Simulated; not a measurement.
# Electroresistance of Ru/BeO/Pt, part 3 of 6

Wanted: the change of resistance of Ru/BeO/Pt with the barrier's polarity. The lower electrode is Ru hcp(0001), the upper one Pt fcc(111); the barrier is BeO wurtzite(0001) (whole bilayers). In the first transport cell, after relaxation, the nearest pair of electrode and barrier is Ru–O at 2.14 Å, along the normal, at the lower face and Pt–Be at 2.40 Å, along the normal, at the upper one. All share a net of side 2.71 Å, which strains the lower electrode by -0.4 %, the upper one by -3.5 % and the barrier by +0.0 %, against typed lattice constants near PBE's. The first steps treat the bulk electrodes alone.

PBE DFT, plane waves, PAW files (the session's first sound run).

So far: Set-up; Layer spacing of the electrode, 2 atoms, electrode Ru hcp(0001); Layer spacing of the electrode, 3 atoms, electrode Pt fcc(111); Relaxing the interfaces, polarity O face on the lower electrode.

## (4) Relaxing the interfaces, polarity O face on the lower electrode (continued)

The steps of the relaxation:

```csv
step,energy less that of the first step (eV),largest force component (eV/Å)
1,0.0000,0.7650
2,-0.1024,0.5723
3,-0.1272,0.1896
4,-0.1302,0.1117
5,-0.1305,0.0796
6,-0.1308,0.0161
7,-0.1308,0.0157
```

Forces are held to the 6 operations that the run works with; a distortion that breaks them can't arise in this run.

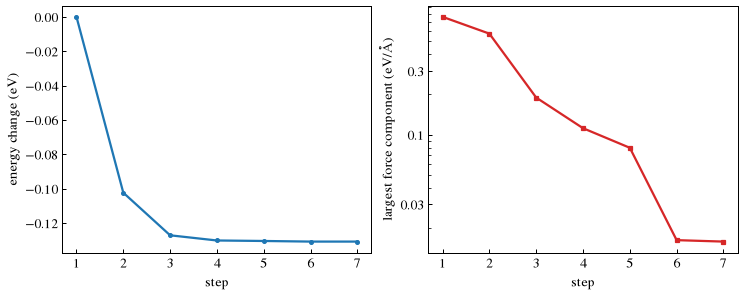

Energy and largest force along the relaxation.

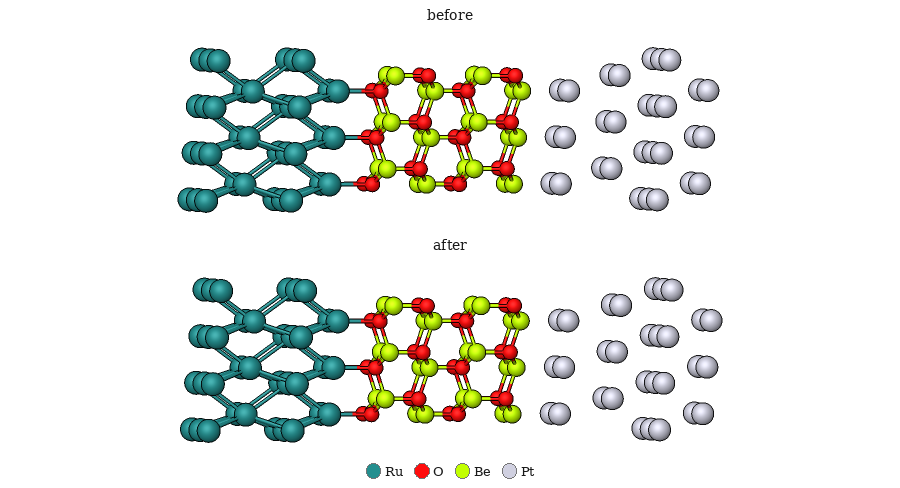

The structure before and after the relaxation, drawn at the same scale. Bonds to atoms that aren't drawn are left out.

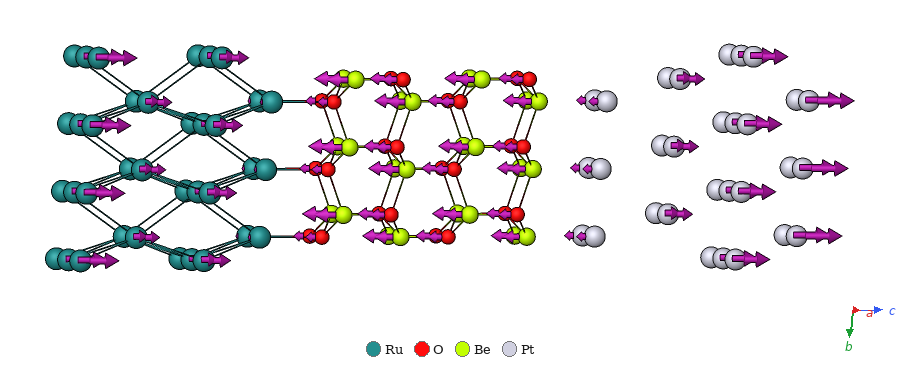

Displacements in the relaxation, exaggerated; the longest in the cell stands for 0.16 Å. Bonds to atoms that aren't drawn are left out. 2×3×1 cells are drawn. Some periodic images of atoms are drawn too.

The atoms that moved most (Å):

```csv
atom,dx,dy,dz,length
Pt16,0.000,0.000,0.160,0.160
Ru1,0.000,0.000,0.128,0.128
Pt15,0.000,0.000,0.113,0.113
Be6,0.000,0.000,-0.096,0.096
Be8,0.000,0.000,-0.082,0.082
Be10,0.000,0.000,-0.078,0.078
Ru3,0.000,0.000,0.077,0.077
Be12,0.000,0.000,-0.071,0.071
```

This step gave:

```yaml
free_energy: -76256.7164 eV
fermi_energy: 10.21 eV
work_function_upper_face: 5.762 eV
work_function_lower_face: 4.962 eV
dipole_moment: -0.02813 e·Å
dipole_field: -0.01944 V/Å
```

The largest force component on a free atom ends at 0.016 eV/Å. The work functions of the outer faces are 4.96 and 5.76 eV.

## (5) T(E) of the junction, polarity O face on the lower electrode, gap between the electrodes 11.65 Å

This step: PBE DFT, plane waves, PAW files; ballistic transmission by layer matching between semi-infinite leads.

System of this step: Ru/BeO/Pt. The cell holds 27 atoms: 11 Ru, 4 O, 4 Be and 8 Pt. Its edges and angles: a = 2.710 Å, b = 2.710 Å, c = 63.911 Å, α = 90.0°, β = 90.0°, γ = 120.0°. Regions: left electrode, 11 atoms (11 Ru); barrier, 8 atoms (4 O and 4 Be); right electrode, 8 atoms (8 Pt). Vacuum lies along c.

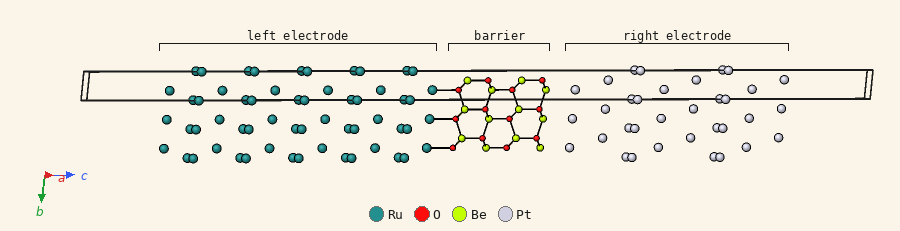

The cell of this step (ruthenium teal, oxygen red, beryllium green, platinum light grey). 1×3×1 cells are drawn. Some periodic images of atoms are drawn too.

The relaxed core is set between ideal electrode layers (this cell holds 8 atomic planes between the electrodes; where that differs from the relaxed slab, whole periods were copied in or cut out without a new relaxation), which the solver continues as semi-infinite leads. A wide energy window on a coarse mesh (18×18) shows where the Fermi level lies against the barrier's bands; the projected density of states shows how far the metals' states reach in.

input.yaml

```yaml
crystal:
  lattice:
    - [2.71, 0.0, 0.0]
    - [-1.355, 2.3469288443, 0.0]
    - [0.0, 0.0, 63.911234409]
  atoms:
    - { symbol: Ru, position: [0.33333333, 0.66666667, 0.1095269097] }
    - { symbol: Ru, position: [0.0, 0.0, 0.1432179767] }
    - { symbol: Ru, position: [0.33333333, 0.66666667, 0.1769090436] }
    - { symbol: Ru, position: [0.0, 0.0, 0.2106001106] }
    - { symbol: Ru, position: [0.33333333, 0.66666667, 0.2442911775] }
    - { symbol: Ru, position: [0.0, 0.0, 0.2779822445] }
    - { symbol: Ru, position: [0.33333333, 0.66666667, 0.3116733114] }
    - { symbol: Ru, position: [0.0, 0.0, 0.3453643784] }
    - { symbol: Ru, position: [0.33333333, 0.66666667, 0.3790554453] }
    - { symbol: Ru, position: [0.0, 0.0, 0.4127465123] }
    - { symbol: Ru, position: [0.33333333, 0.66666667, 0.4449992502] }
    - { symbol: O, position: [0.33333333, 0.66666667, 0.478433323] }
    - { symbol: Be, position: [0.66666667, 0.33333333, 0.4861128808] }
    - { symbol: O, position: [0.66666667, 0.33333333, 0.5125243385] }
    - { symbol: Be, position: [0.33333333, 0.66666667, 0.5207498194] }
    - { symbol: O, position: [0.33333333, 0.66666667, 0.5470012432] }
    - { symbol: Be, position: [0.66666667, 0.33333333, 0.5552277285] }
    - { symbol: O, position: [0.66666667, 0.33333333, 0.5815345585] }
    - { symbol: Be, position: [0.33333333, 0.66666667, 0.5897578557] }
    - { symbol: Pt, position: [0.33333333, 0.66666667, 0.6273052352] }
    - { symbol: Pt, position: [0.66666667, 0.33333333, 0.6657839713] }
    - { symbol: Pt, position: [0.0, 0.0, 0.7032321578] }
    - { symbol: Pt, position: [0.33333333, 0.66666667, 0.7406803443] }
    - { symbol: Pt, position: [0.66666667, 0.33333333, 0.7781285308] }
    - { symbol: Pt, position: [0.0, 0.0, 0.8155767173] }
    - { symbol: Pt, position: [0.33333333, 0.66666667, 0.8530249038] }
    - { symbol: Pt, position: [0.66666667, 0.33333333, 0.8904730903] }
kpoints:
  mp_grid: { grid: [12, 12, 1] }
scf:
  occupations: { method: fermi_dirac, width: 0.1 }
  max_iter: 150
hamiltonian:
  xc: pbe
output:
  transmission:
    kmesh: [18, 18]
    e_range: [-3, 3]
    de: 0.1
    leads: [[4, 6], [23, 24]]
  dos: { projected: true, e_range: [-6, 5], de: 0.05 }
  write_potential: true
  write_density: true
  volumetric_format: npy
  elf: true
```

On the command line:

```console
> dft run input.yaml --threads 4 --pin off --max-ram 12288MiB --backend cpu --events-out ev --progress --plain --runs-dir out
```

Numbers of over 12 decimals in the logs are rounded to 6 here.

The program printed:

```text
[...]
Crystal: 27 atoms, lattice volume = 406.487 Å³
Basis set: ecut = 420 eV, 8031 PW (Γ)
Bands: 212, of which v1, the nominal top of the filled ones, is band 176 counted from 1 (175 counted from 0)
Symmetry: 6 space group operations
[...]
k-points: 19 of 144 (time reversal used)
[...]
SCF iter   1: F=—  HF=-167500.013007 eV  |F-HF|=—  |Δ(HF+E_count)|=         —  Δρ=2.10e-2  dr2=1.28e2  ethr=1.77e-3  ⟨swp⟩=7.2  Hψ=16197  notcnv=0  defer=108
[...]
SCF iter  12: F=-167499.648888 eV  HF=-167499.648888 eV  |F-HF|=4.03e-8  |Δ(HF+E_count)|=   5.24e-9  Δρ=1.31e-6  dr2=4.19e-8  ethr=2.84e-11  ⟨swp⟩=12.1  Hψ=11154  notcnv=0
SCF 1 converged in 12 iterations: F = -167499.648888 eV  dr2 = 4.19e-8
[...]
transmission: 237 of 2368 steps passed
transmission: 474 of 2368 steps passed
[...]
transmission: 2368 of 2368 steps passed
WARN: The output density's exchange-correlation potential varies sharply where the density is thin. Do not read a vacuum level from v_tot or v_xc, or from such a field of the output density. On a cell that repeats whose density bears no net charge and no dipole along the vacuum's axis use v_es (v_loc + v_h of the components); under efield.dipole_correction with no amplitude use v_es + v_field, which holds any externa [...]
SCF converged after 12 iterations
Free energy (F): -167499.648888 eV
[...]
Internal energy: -167498.966087 eV  (E = F + TS)
E sigma→0 (E₀):  -167499.307487 eV
Entropy (-TS):   -0.682802 eV (-25.289 meV/atom)
Fermi energy:    15.687221 eV
[...]
--- Band table (eV; the first three rows and the last of 19) ---
  k-point 0: bands = [... 172 lower, 14.6852, 14.6900, 14.7020, 14.7020, 14.8845, 14.9815, 14.9815, 15.0386, ... 32 higher]
  k-point 1: bands = [... 172 lower, 14.4265, 14.5103, 14.5704, 14.6042, 14.6810, 14.8358, 14.8953, 14.9685, ... 32 higher]
  k-point 2: bands = [... 172 lower, 14.4063, 14.4415, 14.4737, 14.4838, 14.6022, 14.6080, 14.6679, 14.8754, ... 32 higher]
  k-point 18: bands = [... 172 lower, 15.4003, 15.9265, 16.2872, 16.4812, 16.6621, 16.6731, 16.7239, 16.7386, ... 32 higher]
--- Transmission ---
  basis      : 55 plane waves across, 64 finite elements along
  points     : 37, standing for a mesh of 18 x 18
  energies   : 61 from -3.000000 to 3.000000 eV about the Fermi level, 0.100000 eV apart; the leads are filled to 0.000000 eV, and channels, transmission and decay are at 0.000000 eV
  crystal 0  : Ru2, at the sites [4, 6], period 4.3065 Å, over 21.53 Å; its Hamiltonian steps by up to 49.0 meV: too much for a lead, lay more layers or, if its atoms are ordered, name the step of that order
    offset         : up to 0.0000 Å between an atom of the period and one for which it stands
    channels       : 1.413580e0 a spin
    conductance    : none, the energies end too early or step too widely for 300 K: set another output.transmission.e_range or a lower de, or, where they end at an eighth of basis.ecutwfc, a higher one
    slowest decay  : 0.0889 /Å at (0.2778, 0.1667)
  crystal 1  : Pt1, at the sites [23, 24], period 2.3934 Å, over 16.75 Å; its Hamiltonian steps by up to 9.3 meV
[...]
channels       : 1.314815e0 a spin
[...]
slowest decay  : 0.1473 /Å at (0.0000, 0.0000)
  junction   : crystal 0 to crystal 1, 17.39 to 47.84 Å
    transmission   : 2.925307e-5 a spin
[...]
```

Wall time 2.4 min (4 threads of Arm Neoverse V2, shared host); peak memory 3 GiB; 9 min of CPU time.

Numbers from this step:

* free energy: -167499.6489 eV
* Fermi energy: 15.69 eV
* level to which the leads are filled: 0 eV from the Fermi level
* transmission at the Fermi level (a spin, zone mean): 2.93e-5
* channels of the lower lead: 1.414
* channels of the upper lead: 1.315
* potential step in the lower lead: 49 meV
* potential step in the upper lead: 9.3 meV

One spin. Table of transmission, zone mean by energy, zero at the Fermi level:

```csv
energy (eV),"transmission, zone mean"
-3.000,0.00487
-2.800,0.0141
-2.600,0.0103
-2.500,0.00955
-2.100,0.00983
-2.000,0.00214
-1.800,0.00985
-1.500,4.1e-4
-1.000,1.3e-4
-0.500,5.2e-5
0.000,2.9e-5
0.500,2.3e-5
1.000,4.5e-5
1.500,7.0e-5
2.000,2.3e-5
2.500,2.8e-5
3.000,4.2e-5
```

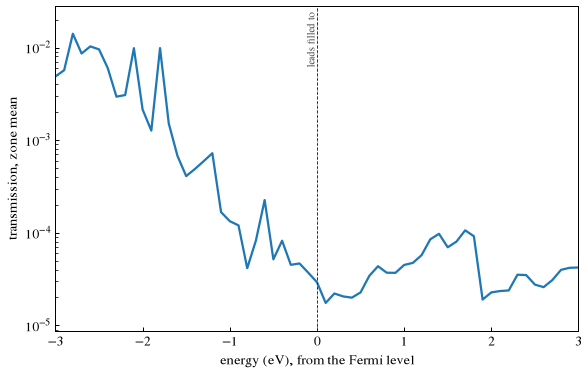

Transmission, zone mean against energy.

One spin. The open channels, zone mean by energy, zero at the Fermi level:

```csv
energy (eV),lower lead,upper lead
-3.000,1.53,1.38
-2.500,1.66,1.60
-2.000,1.46,1.86
-1.500,1.73,1.60
-1.000,1.47,1.68
-0.500,1.56,1.72
0.000,1.41,1.31
0.500,1.36,0.593
1.000,1.91,0.620
1.500,1.69,0.694
2.000,0.574,0.704
2.500,0.630,0.796
3.000,0.759,0.778
```

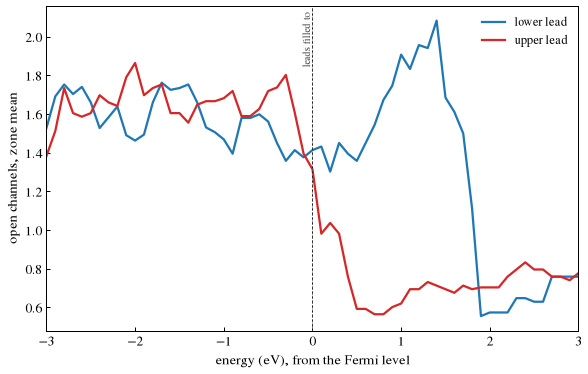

Open channels, zone mean against energy.

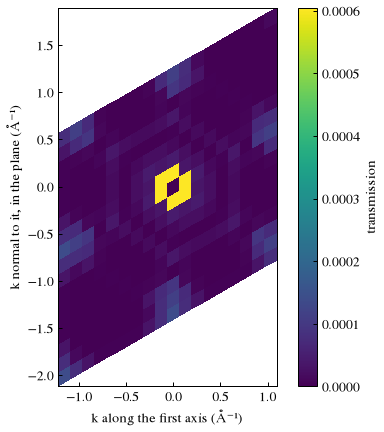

Transmission over k1 and k2. At 0.0000 eV from the Fermi level.

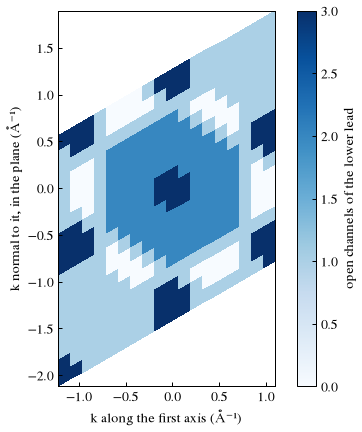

Open channels of the lower lead over k1 and k2. At 0.0000 eV from the Fermi level.

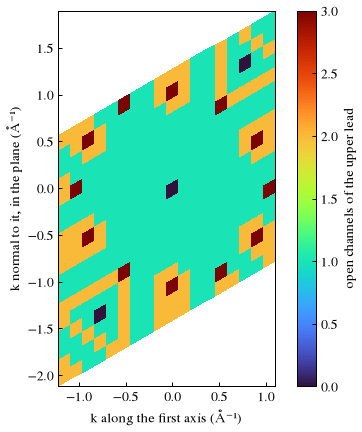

Open channels of the upper lead over k1 and k2. At 0.0000 eV from the Fermi level.

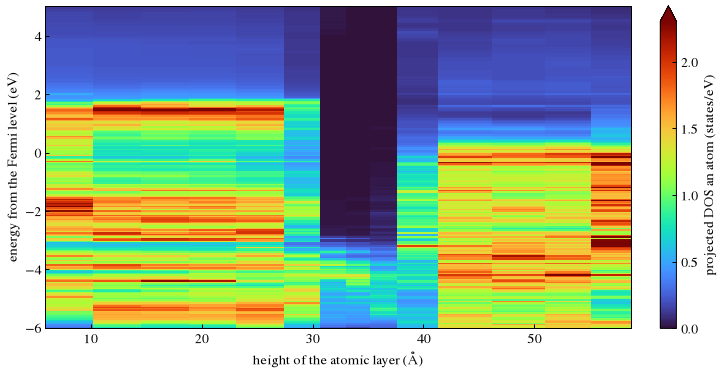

Projected DOS an atom over height of the atomic layer and energy from the Fermi level. Layers: Ru Ru Ru Ru Ru Ru Ru Ru Ru Ru Ru O Be O Be O Be O Be Pt Pt Pt Pt Pt Pt Pt Pt; projections on atoms miss part of the total, and the computed bands can run out at the top of the range; a column is the mean of 2 neighbouring layers, the last of those left over.

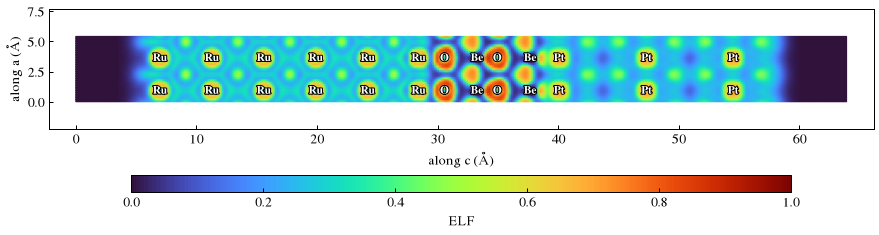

ELF in the ca plane at fractional y = 0.667, with atoms of Ru and O and Be and Pt within 0.2 Å of it. It is the smooth field of the valence electrons, not physical close to the nuclei.

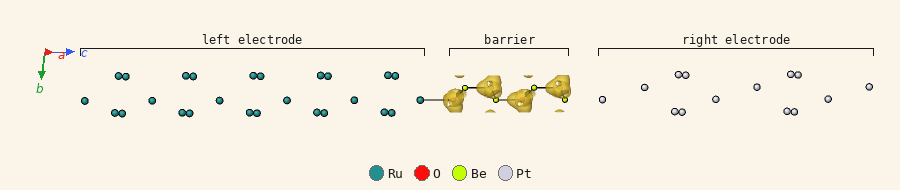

Surface of ELF = 0.8.

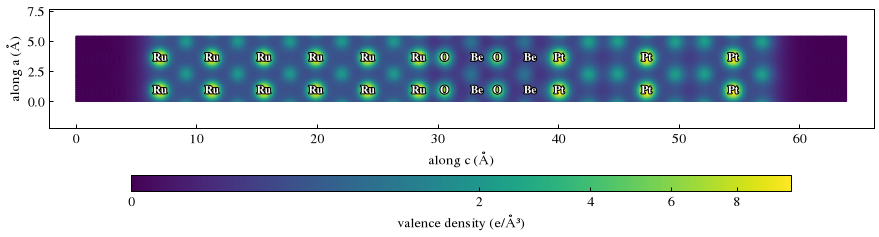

Valence density in the ca plane at fractional y = 0.667, with atoms of Ru and O and Be and Pt within 0.2 Å of it. It is the smooth field of the valence electrons, not physical close to the nuclei. The colour scale is stretched toward low values.

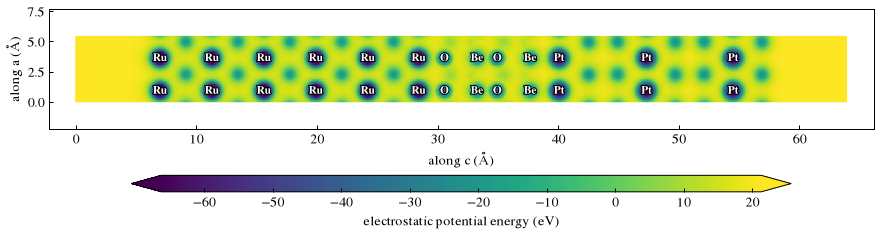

Electrostatic potential energy in the ca plane at fractional y = 0.667, with atoms of Ru and O and Be and Pt within 0.2 Å of it. With pseudopotentials it is smooth inside the atoms' cores, unlike the true potential.

At the Fermi level the transmission is 2.9e-5, as a zone mean for one spin on this coarse mesh. At the Fermi level the layers of this cell's barrier hold from 1.5e-4 to 0.043 states an eV and atom. In the worse lead the potential repeats within 49 meV, which the program flags as too much for a lead, so G carries that doubt.

(Continued in part 4 of 6.)

[Logs are printed without paths, hosts, clocks, repeated set-up lines and the standing remarks that a program may print on its own settings, such as how far it seeks lower states.]

[Hosts, paths, dates, database ids (printed as entryN), source tags and the programs' standing remarks are cut or masked in the printed files.]
